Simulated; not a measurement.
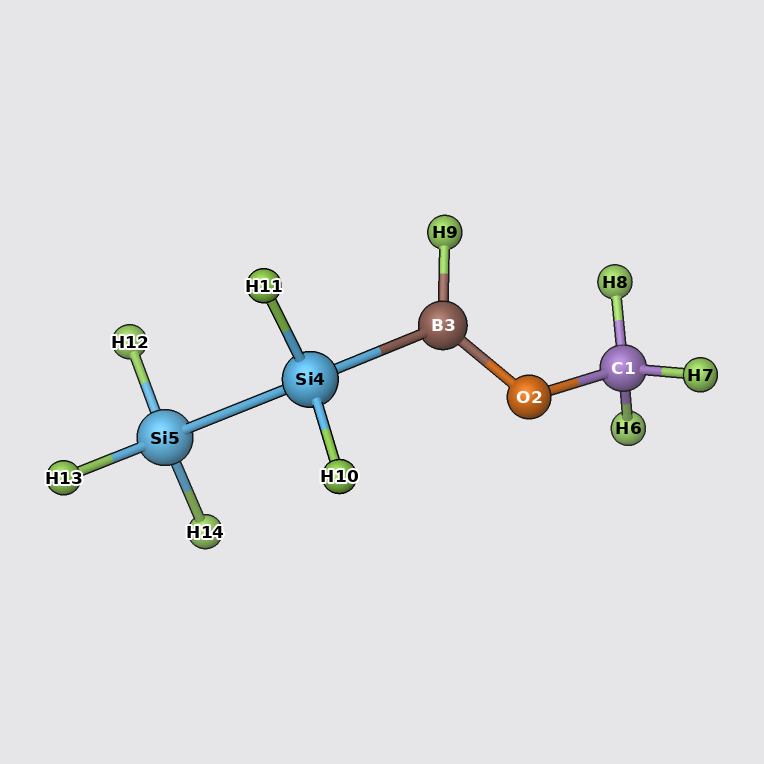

The computed structure is the end point of a PBE0-D4/def2-TZVP optimisation. No frequency run is at hand to confirm it as a minimum.

Q: Describe the coordination of atom 4.

A: Si4 has 4 neighbours (B3 at 2.02, Si5 at 2.34, H10 at 1.49, H11 at 1.49 Å); the arrangement is tetrahedral.

Q: What is the geometry at Si5?

A: Si5 has 4 neighbours (Si4 at 2.34, H12 at 1.49, H13 at 1.49, H14 at 1.49 Å); the arrangement is tetrahedral.

Q: How are the neighbours of atom 2 arranged?

A: O2 has 2 neighbours (C1 at 1.42, B3 at 1.34 Å); the arrangement is bent.

Q: Describe the coordination of atom 3.

A: B3 has 3 neighbours (O2 at 1.34, Si4 at 2.02, H9 at 1.21 Å); the arrangement is trigonal planar.

Q: What is the dihedral angle O2–B3–Si4–Si5?

A: 98° in size, that is about perpendicular.

Run time: the PBE0-D4/def2-TZVP relaxation behind this (14 atoms in its input) took 29 s (wall time) on 4 threads of Arm Neoverse V2. The host was shared with other jobs. The program was a development build.
